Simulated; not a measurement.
# CuAu/LiF/CuAu, plane by plane

A film of LiF between CuAu on both sides, with empty space beyond the electrodes. The atoms were relaxed with PBE.

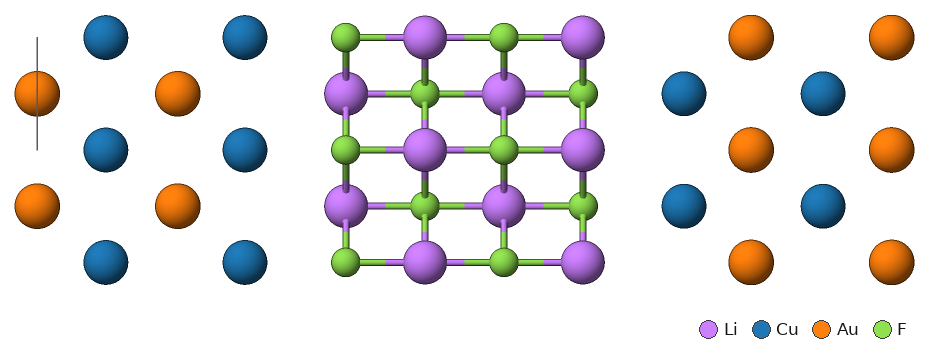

LiF has the rock-salt structure here. Left to right the picture shows four planes of CuAu, four planes that hold Li and F, and four planes of CuAu. From its first to its last plane the LiF film measures 6.07 Å. On both sides the electrode's nearest plane stands 2.59 Å away.

| plane | atoms | distance to the next (Å) |
| --- | --- | --- |
| 1 | 1 Au | 1.76 |
| 2 | 1 Cu | 1.84 |
| 3 | 1 Au | 1.72 |
| 4 | 1 Cu | 2.59 |
| 5 | 1 F and 1 Li | 2.02 |
| 6 | 1 F and 1 Li | 2.02 |
| 7 | 1 F and 1 Li | 2.02 |
| 8 | 1 F and 1 Li | 2.59 |
| 9 | 1 Cu | 1.72 |
| 10 | 1 Au | 1.84 |
| 11 | 1 Cu | 1.76 |
| 12 | 1 Au |  |

Measured cost: 4.1 min on 4 threads of Intel Xeon at 2.50GHz (Skylake/Cascade Lake), shared host (relaxation of atoms, PBE, LiCuAuF, 16 atoms, k-mesh 8×8×1, cutoff 420 eV).
